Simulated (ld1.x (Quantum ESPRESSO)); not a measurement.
# How the rcutus of the f waves shapes a PAW potential for Tm, part 2 of 3

Aim: generate and test one potential in full, then change the rcutus of the f waves and see what happens to hardness, ghosts and transferability.

ld1.x (Quantum ESPRESSO) 7.5; first potential PBE, fully relativistic. The steps go on from the part before.

## (4) Does it scatter like the atom?

Taken from the files of the generation run. The phase is arctan(r·u′/u) with u = r·R, unwrapped, with energies in Ry. A pole is an energy at which the radial function vanishes at the test radius. The pseudo phase is shifted by a multiple of π to meet the all-electron one at the reference energy. Levels narrower than the energy grid can be missing from the poles. The last column is the largest difference on the grid between −1 and +1 Ry.

| channel | radius (bohr) | reference (Ry) | poles AE | poles PS | window around the reference with phases within 0.05 rad (Ry) | largest difference near zero (rad) |
| --- | --- | --- | --- | --- | --- | --- |
| s | 2.45 | -0.29 | -3.78, 4.57 | -3.78, 4.65 | the whole range | 0.002 |
| p1/2 | 2.45 | -0.10 | -1.98 | -4.03, -1.98 | -3.8 to 1.5 | 0.004 |
| p3/2 | 2.45 | -0.08 | -1.44 | -1.44 | the whole range | 0.000 |
| d3/2 | 2.45 | -0.07 | 1.39 | 1.38 | below 3.8 | 0.000 |
| d5/2 | 2.45 | -0.05 | 1.48 | 1.48 | below 4.2 | 0.000 |
| f5/2 | 2.45 | -0.28 | -0.22 | -0.22 | the whole range | 0.000 |
| f7/2 | 2.45 | -0.19 | -0.13 | -0.13 | the whole range | 0.000 |

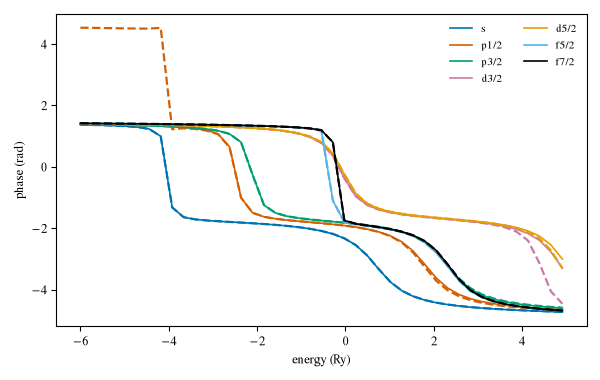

All-electron (solid) and pseudo (dashed) phases against energy.

## (5) Variant: rcutus of the f waves (bohr) = 0.8

Tm.in

```
 &input
   title='Tm', zed=69., rel=2, dft='PBE', iswitch=3,
   config='[Xe] 4f13 5d0 6s2 6p0', rel_dist='average',
   nld=7, rlderiv=2.45, eminld=-6.0, emaxld=5.0, deld=0.02
 /
 &inputp
   pseudotype=3, lpaw=.true., tm=.true., lloc=-1, rcloc=1.95,
   nlcc=.false.,
   which_augfun='BG', rmatch_augfun=0.90,
   file_pseudopw='Tm.UPF', file_wfcaegen='ae.wfc', file_wfcncgen='nc.wfc', file_beta='beta', file_chi='chi', file_wfcusgen='us.wfc'
 /
8
5S  1  0   2.00   0.00  1.70  2.10  0.0
6S  2  0   2.00   0.00  1.70  2.10  0.0
5P  2  1   6.00   0.00  1.95  2.15  0.0
6P  3  1   0.00   0.00  1.95  2.15  0.0
5D  3  2   0.00   0.00  1.85  2.25  0.0
5D  3  2   0.00   1.80  1.85  2.25  0.0
4F  4  3  13.00   0.00  0.76  0.80  0.0
4F  4  3   0.00   0.85  0.76  0.80  0.0
 &test
   configts(1)='4f13 5s2 5p6 5d0 6s2 6p0'
 /
```

Command:

```sh
$ ld1.x < Tm.in > Tm.out
```

Output in Tm.out (without the banner and most projector matrices):

```text
     Program LD1 v.7.5
 state nlj           4           3   2.5000000000000000       not converged
 state nlj           4           3   3.5000000000000000       not converged
 state nlj           4           3   2.5000000000000000       not converged
 state nlj           4           3   3.5000000000000000       not converged
 state nlj           5           2   1.5000000000000000       not converged
 state nlj           5           2   2.5000000000000000       not converged
 classical turning point too close to mesh           5           2           2
 classical turning point too close to mesh           5           2          -3
 classical turning point too close to mesh           6           1           1
 classical turning point too close to mesh           6           1          -2
 classical turning point too close to mesh           4           3           3
 classical turning point too close to mesh           4           3          -4
 classical turning point too close to mesh           5           2           2
 classical turning point too close to mesh           5           2          -3
     [... all-electron run as in step 2 ...]


     --------------------- Generating PAW atomic setup --------------------

      Generating local potential from pseudized AE potential:
      Matching radius rcloc =   1.9500

      Local pseudo, rcloc= 1.946 Estimated cut-off energy=     6.62 Ry

      Computing core charge for PAW:

       r > 0.64 : true rho core
       r < 0.64 : rho core = a sin(br)/r    a=  80.23  b=   3.96

      Integrated core pseudo-charge :  18.81

     Fully relativistic calculation: |psi|^2

     Wfc 5S LC norm =  0.99968848 SC norm =  0.00031135 missing  0.00000016
     Speed at rcutus      0.509 a.u.,  v/c =  0.003714,  (v/c)^2 = -0.00001379

     Wfc 6S LC norm =  0.99997232 SC norm =  0.00002567 missing  0.00000201
     Speed at rcutus      0.415 a.u.,  v/c =  0.003031,  (v/c)^2 =  0.00000918

     Wfc 5P LC norm =  0.99975821 SC norm =  0.00024160 missing  0.00000019
     Speed at rcutus      0.353 a.u.,  v/c =  0.002578,  (v/c)^2 = -0.00000664

     Wfc 5P LC norm =  0.99979341 SC norm =  0.00020547 missing  0.00000111
     Speed at rcutus      0.232 a.u.,  v/c =  0.001695,  (v/c)^2 = -0.00000287

     Wfc 6P LC norm =  0.99998677 SC norm =  0.00001214 missing  0.00000109
     Speed at rcutus      0.178 a.u.,  v/c =  0.001299,  (v/c)^2 =  0.00000169

     Wfc 6P LC norm =  0.99998856 SC norm =  0.00000929 missing  0.00000215
     Speed at rcutus      0.102 a.u.,  v/c =  0.000741,  (v/c)^2 =  0.00000055

     Wfc 5D LC norm =  0.99995656 SC norm =  0.00004271 missing  0.00000073
     Speed at rcutus      0.608 a.u.,  v/c =  0.004440,  (v/c)^2 =  0.00001972

     Wfc 5D LC norm =  0.99996231 SC norm =  0.00003158 missing  0.00000611
     Speed at rcutus      0.585 a.u.,  v/c =  0.004269,  (v/c)^2 =  0.00001823

     Wfc 4F LC norm =  0.99932754 SC norm =  0.00067246 missing  0.00000000
     Speed at rcutus      4.065 a.u.,  v/c =  0.029663,  (v/c)^2 =  0.00087989

     Wfc 4F LC norm =  0.99934797 SC norm =  0.00065155 missing  0.00000048
     Speed at rcutus      4.070 a.u.,  v/c =  0.029702,  (v/c)^2 =  0.00088220
      Wfc-us  5S rcutus= 2.098  Estimated cut-off energy=    12.67 Ry
      Wfc-us  6S rcutus= 2.098  Estimated cut-off energy=    25.69 Ry
      Wfc-us  5P rcutus= 2.151  Estimated cut-off energy=    18.32 Ry
      Wfc-us  5P rcutus= 2.151  Estimated cut-off energy=    18.04 Ry
      Wfc-us  6P rcutus= 2.151  Estimated cut-off energy=    33.53 Ry
      Wfc-us  6P rcutus= 2.151  Estimated cut-off energy=    31.59 Ry
      Wfc-us  5D rcutus= 2.261  Estimated cut-off energy=    21.80 Ry
      Wfc-us  5D rcutus= 2.261  Estimated cut-off energy=    21.72 Ry
      Wfc-us  5D rcutus= 2.261  Estimated cut-off energy=    31.96 Ry
      Wfc-us  5D rcutus= 2.261  Estimated cut-off energy=    30.91 Ry
      Wfc-us  4F rcutus= 0.791  Estimated cut-off energy=   249.27 Ry
      Wfc-us  4F rcutus= 0.791  Estimated cut-off energy=   249.04 Ry
      Wfc-us  4F rcutus= 0.791  Estimated cut-off energy=   254.58 Ry
      Wfc-us  4F rcutus= 0.791  Estimated cut-off energy=   253.77 Ry

     Required augmentation: BG   radius:    0.900000
     Message from routine us2paw:
     WARNING: using Bloechl style augmentation functions is not a good idea, as analytical overlap are not implemented in pwscf: use BESSEL or GAUSS instead.
     Message from routine us2paw:
     WARNING: using Bloechl style augmentation functions is not a good idea, as analytical overlap are not implemented in pwscf: use BESSEL or GAUSS instead.
     Message from routine us2paw:
     WARNING: using Bloechl style augmentation functions is not a good idea, as analytical overlap are not implemented in pwscf: use BESSEL or GAUSS instead.
     Message from routine us2paw:
     WARNING: using Bloechl style augmentation functions is not a good idea, as analytical overlap are not implemented in pwscf: use BESSEL or GAUSS instead.
     [... 1 repeated line left out ...]
     WARNING: using Bloechl style augmentation functions is not a good idea, as analytical overlap are not implemented in pwscf: use BESSEL or GAUSS instead.
     [... 1 repeated line left out ...]
     WARNING: using Bloechl style augmentation functions is not a good idea, as analytical overlap are not implemented in pwscf: use BESSEL or GAUSS instead.
     [... 1 repeated line left out ...]
     WARNING: using Bloechl style augmentation functions is not a good idea, as analytical overlap are not implemented in pwscf: use BESSEL or GAUSS instead.
     [... 1 repeated line left out ...]
     WARNING: using Bloechl style augmentation functions is not a good idea, as analytical overlap are not implemented in pwscf: use BESSEL or GAUSS instead.
     [... 1 repeated line left out ...]
     WARNING: using Bloechl style augmentation functions is not a good idea, as analytical overlap are not implemented in pwscf: use BESSEL or GAUSS instead.
     [... 1 repeated line left out ...]
     WARNING: using Bloechl style augmentation functions is not a good idea, as analytical overlap are not implemented in pwscf: use BESSEL or GAUSS instead.
     [... 1 repeated line left out ...]
     WARNING: using Bloechl style augmentation functions is not a good idea, as analytical overlap are not implemented in pwscf: use BESSEL or GAUSS instead.
     [... 1 repeated line left out ...]
     WARNING: using Bloechl style augmentation functions is not a good idea, as analytical overlap are not implemented in pwscf: use BESSEL or GAUSS instead.
     [... 1 repeated line left out ...]
     WARNING: using Bloechl style augmentation functions is not a good idea, as analytical overlap are not implemented in pwscf: use BESSEL or GAUSS instead.
     [... 1 repeated line left out ...]
     WARNING: using Bloechl style augmentation functions is not a good idea, as analytical overlap are not implemented in pwscf: use BESSEL or GAUSS instead.
     [... 1 repeated line left out ...]
     WARNING: using Bloechl style augmentation functions is not a good idea, as analytical overlap are not implemented in pwscf: use BESSEL or GAUSS instead.
     [... 1 repeated line left out ...]
     WARNING: using Bloechl style augmentation functions is not a good idea, as analytical overlap are not implemented in pwscf: use BESSEL or GAUSS instead.
     [... 1 repeated line left out ...]
     WARNING: using Bloechl style augmentation functions is not a good idea, as analytical overlap are not implemented in pwscf: use BESSEL or GAUSS instead.
     [... 1 repeated line left out ...]
     WARNING: using Bloechl style augmentation functions is not a good idea, as analytical overlap are not implemented in pwscf: use BESSEL or GAUSS instead.
     [... 1 repeated line left out ...]
     WARNING: using Bloechl style augmentation functions is not a good idea, as analytical overlap are not implemented in pwscf: use BESSEL or GAUSS instead.
     [... 1 repeated line left out ...]
     WARNING: using Bloechl style augmentation functions is not a good idea, as analytical overlap are not implemented in pwscf: use BESSEL or GAUSS instead.
     [... 1 repeated line left out ...]
     WARNING: using Bloechl style augmentation functions is not a good idea, as analytical overlap are not implemented in pwscf: use BESSEL or GAUSS instead.
     [... 1 repeated line left out ...]
     WARNING: using Bloechl style augmentation functions is not a good idea, as analytical overlap are not implemented in pwscf: use BESSEL or GAUSS instead.
     [... 1 repeated line left out ...]
     WARNING: using Bloechl style augmentation functions is not a good idea, as analytical overlap are not implemented in pwscf: use BESSEL or GAUSS instead.
     [... 1 repeated line left out ...]
     WARNING: using Bloechl style augmentation functions is not a good idea, as analytical overlap are not implemented in pwscf: use BESSEL or GAUSS instead.
     [... 1 repeated line left out ...]
     WARNING: using Bloechl style augmentation functions is not a good idea, as analytical overlap are not implemented in pwscf: use BESSEL or GAUSS instead.
     [... 1 repeated line left out ...]
     WARNING: using Bloechl style augmentation functions is not a good idea, as analytical overlap are not implemented in pwscf: use BESSEL or GAUSS instead.
     [... 1 repeated line left out ...]
     WARNING: using Bloechl style augmentation functions is not a good idea, as analytical overlap are not implemented in pwscf: use BESSEL or GAUSS instead.
     [... 1 repeated line left out ...]
     WARNING: using Bloechl style augmentation functions is not a good idea, as analytical overlap are not implemented in pwscf: use BESSEL or GAUSS instead.
     [... 1 repeated line left out ...]
     WARNING: using Bloechl style augmentation functions is not a good idea, as analytical overlap are not implemented in pwscf: use BESSEL or GAUSS instead.
     [... 1 repeated line left out ...]
     WARNING: using Bloechl style augmentation functions is not a good idea, as analytical overlap are not implemented in pwscf: use BESSEL or GAUSS instead.
     Gaussians generated with zeta:    41.710069

     Estimated PAW energy = -950.133498 Ryd

     The PAW screened D coefficients
     3.94247     2.60158     0.00000     0.00000     0.00000     0.00000
     0.00000     0.00000     0.00000     0.00000     0.00000     0.00000
     0.00000     0.00000
     2.60158     1.20593     0.00000     0.00000     0.00000     0.00000
     0.00000     0.00000     0.00000     0.00000     0.00000     0.00000
     0.00000     0.00000
     0.00000     0.00000    -0.12920     0.00000     0.32316     0.00000
     0.00000     0.00000     0.00000     0.00000     0.00000     0.00000
     0.00000     0.00000
     0.00000     0.00000     0.00000     0.47693     0.00000     0.25996
     0.00000     0.00000     0.00000     0.00000     0.00000     0.00000
     0.00000     0.00000
     0.00000     0.00000     0.32316     0.00000     0.07161     0.00000
     0.00000     0.00000     0.00000     0.00000     0.00000     0.00000
     0.00000     0.00000
     0.00000     0.00000     0.00000     0.25996     0.00000     0.06313
     0.00000     0.00000     0.00000     0.00000     0.00000     0.00000
     0.00000     0.00000
     0.00000     0.00000     0.00000     0.00000     0.00000     0.00000
     0.01420     0.00000     0.03759     0.00000     0.00000     0.00000
     0.00000     0.00000
     0.00000     0.00000     0.00000     0.00000     0.00000     0.00000
     0.00000     0.02408     0.00000     0.04599     0.00000     0.00000
     0.00000     0.00000
     0.00000     0.00000     0.00000     0.00000     0.00000     0.00000
     0.03759     0.00000     0.06719     0.00000     0.00000     0.00000
     0.00000     0.00000
     0.00000     0.00000     0.00000     0.00000     0.00000     0.00000
     0.00000     0.04599     0.00000     0.08725     0.00000     0.00000
     0.00000     0.00000
     0.00000     0.00000     0.00000     0.00000     0.00000     0.00000
     0.00000     0.00000     0.00000     0.00000   -16.88096     0.00000
   -10.40515     0.00000
     0.00000     0.00000     0.00000     0.00000     0.00000     0.00000
     0.00000     0.00000     0.00000     0.00000     0.00000   -16.53125
     0.00000   -10.34710
     0.00000     0.00000     0.00000     0.00000     0.00000     0.00000
     0.00000     0.00000     0.00000     0.00000   -10.40515     0.00000
    -6.46748     0.00000
     0.00000     0.00000     0.00000     0.00000     0.00000     0.00000
     0.00000     0.00000     0.00000     0.00000     0.00000   -10.34710
     0.00000    -6.52174

     The PAW descreened D coefficients (US)
    -5.99665    -6.22607     0.00000     0.00000     0.00000     0.00000
     0.00000     0.00000     0.00000     0.00000     0.00000     0.00000
     0.00000     0.00000
    -6.22607    -3.89409     0.00000     0.00000     0.00000     0.00000
     0.00000     0.00000     0.00000     0.00000     0.00000     0.00000
     0.00000     0.00000
     0.00000     0.00000     2.87305     0.00000    -2.43198     0.00000
     0.00000     0.00000     0.00000     0.00000     0.00000     0.00000
     0.00000     0.00000
     0.00000     0.00000     0.00000    -0.18161     0.00000    -1.39684
     0.00000     0.00000     0.00000     0.00000     0.00000     0.00000
     0.00000     0.00000
     0.00000     0.00000    -2.43198     0.00000    -1.58974     0.00000
     0.00000     0.00000     0.00000     0.00000     0.00000     0.00000
     0.00000     0.00000
     0.00000     0.00000     0.00000    -1.39684     0.00000    -0.66825
     0.00000     0.00000     0.00000     0.00000     0.00000     0.00000
     0.00000     0.00000
     0.00000     0.00000     0.00000     0.00000     0.00000     0.00000
     0.19549     0.00000     0.24776     0.00000     0.00000     0.00000
     0.00000     0.00000
     0.00000     0.00000     0.00000     0.00000     0.00000     0.00000
     0.00000     0.05030     0.00000     0.14681     0.00000     0.00000
     0.00000     0.00000
     0.00000     0.00000     0.00000     0.00000     0.00000     0.00000
     0.24776     0.00000     0.25625     0.00000     0.00000     0.00000
     0.00000     0.00000
     0.00000     0.00000     0.00000     0.00000     0.00000     0.00000
     0.00000     0.14681     0.00000     0.26109     0.00000     0.00000
     0.00000     0.00000
     0.00000     0.00000     0.00000     0.00000     0.00000     0.00000
     0.00000     0.00000     0.00000     0.00000   -11.61535     0.00000
    -6.92451     0.00000
     0.00000     0.00000     0.00000     0.00000     0.00000     0.00000
     0.00000     0.00000     0.00000     0.00000     0.00000   -11.48345
     0.00000    -6.97850
     0.00000     0.00000     0.00000     0.00000     0.00000     0.00000
     0.00000     0.00000     0.00000     0.00000    -6.92451     0.00000
    -4.15803     0.00000
     0.00000     0.00000     0.00000     0.00000     0.00000     0.00000
     0.00000     0.00000     0.00000     0.00000     0.00000    -6.97850
     0.00000    -4.27067

     ------------------- End of pseudopotential generation -------------------

 state nlj           4           3   2.5000000000000000       not converged
 state nlj           4           3   3.5000000000000000       not converged
 state nlj           4           3   2.5000000000000000       not converged
 state nlj           4           3   3.5000000000000000       not converged
 state nlj           5           2   1.5000000000000000       not converged
 state nlj           5           2   2.5000000000000000       not converged
 classical turning point too close to mesh           5           2           2
 classical turning point too close to mesh           5           2          -3
 classical turning point too close to mesh           6           1           1
 classical turning point too close to mesh           6           1          -2
 classical turning point too close to mesh           4           3           3
 classical turning point too close to mesh           4           3          -4
 classical turning point too close to mesh           5           2           2
 classical turning point too close to mesh           5           2          -3
     [... all-electron run as in step 2 ...]


     Computing logarithmic derivative in   2.45264
     Computing logarithmic derivative in   2.45264
     Computing the partial wave expansion
     R is outside the sphere for l=    0 j= 0.50
     R is outside the sphere for l=    0 j= 0.50
     R is outside the sphere for l=    1 j= 0.50
     R is outside the sphere for l=    1 j= 0.50
     R is outside the sphere for l=    1 j= 1.50
     R is outside the sphere for l=    1 j= 1.50
     R is outside the sphere for l=    2 j= 1.50
     R is outside the sphere for l=    2 j= 1.50
     R is outside the sphere for l=    2 j= 2.50
     R is outside the sphere for l=    2 j= 2.50
     R is outside the sphere for l=    3 j= 2.50
     R is outside the sphere for l=    3 j= 2.50
     R is outside the sphere for l=    3 j= 3.50
     R is outside the sphere for l=    3 j= 3.50

     ---------------------- Testing the pseudopotential ----------------------

     Tm
     dirac relativistic calculation

     atomic number is 69.00   valence charge is 23.00
     dft = SLA  PW   PBX  PBC   lsd =0 sic =0 latt =0  beta=0.20 tr2=1.0E-14
     mesh =1269 r(mesh) = 101.07810 xmin = -7.00 dx = 0.01250

     n l  j  nl             e AE (Ry)       e PS (Ry)    De AE-PS (Ry)
     4 3 2.5 4F   1( 5.57)       -0.27679       -0.27678       -0.00000
     4 3 3.5 4F   1( 7.43)       -0.18891       -0.18891       -0.00000
     1 0 0.5 5S   1( 2.00)       -3.91578       -3.91578        0.00000
     2 1 0.5 5P   1( 2.00)       -2.27726       -2.27726        0.00000
     2 1 1.5 5P   1( 4.00)       -1.85801       -1.85801        0.00000
     3 2 1.5 5D   1( 0.00)       -0.06684       -0.06684       -0.00000
     3 2 2.5 5D   1( 0.00)       -0.05340       -0.05341        0.00000
     2 0 0.5 6S   1( 2.00)       -0.28501       -0.28501       -0.00000
     3 1 0.5 6P   1( 0.00)       -0.09513       -0.09512       -0.00000
     3 1 1.5 6P   1( 0.00)       -0.07754       -0.07754        0.00000

     eps = 6.2E-15  iter =  9

     Etot =  -27164.336930 Ry,  -13582.168465 Ha, -369589.632160 eV
     Etotps =  -950.133492 Ry,    -475.066746 Ha,  -12927.224723 eV

     Ekin =     806.037241 Ry,     403.018620 Ha,   10966.695340 eV
     Encl =   -1606.603127 Ry,    -803.301564 Ha,  -21858.949121 eV
     Ehrt =     424.226658 Ry,     212.113329 Ha,    5771.897718 eV
     Ecxc =    -573.794263 Ry,    -286.897132 Ha,   -7806.868660 eV

     ---------------------- End of pseudopotential test ----------------------
```

Run time: 4.3 s. Hardware: 1 thread, shared host. This counts the later configuration tests of the new file too.

The test run was repeated on this file; only its results are given.

5 tests gave no usable energy difference (4f12 5s2 5p6 5d0 6s0 6p0; 4f12 5s2 5p6 5d0 6s2 6p0; 4f13 5s1 5p6 5d0 6s2 6p0; 4f12 5s2 5p6 5d1 6s1 6p0; others); the test run stopped with "negative rho".

Excitation and ionisation energies from 4f13 5s2 5p6 5d0 6s2 6p0, with the error of the potential. A star marks tests that logged a warning.

| valence configuration | charge | ΔE all-electron (eV) | error AE − PS (meV) |
| --- | --- | --- | --- |
| 4f13 5s2 5p6 5d0 6s1 6p0 | +1 | 6.461 | -14 |
| 4f13 5s2 5p6 5d0 6s0 6p0 * | +2 | 18.563 | -139 |

With this change the largest error in the tests that it solved is -139 meV (4f13 5s2 5p6 5d0 6s0 6p0).

[end of part 2 of 3]
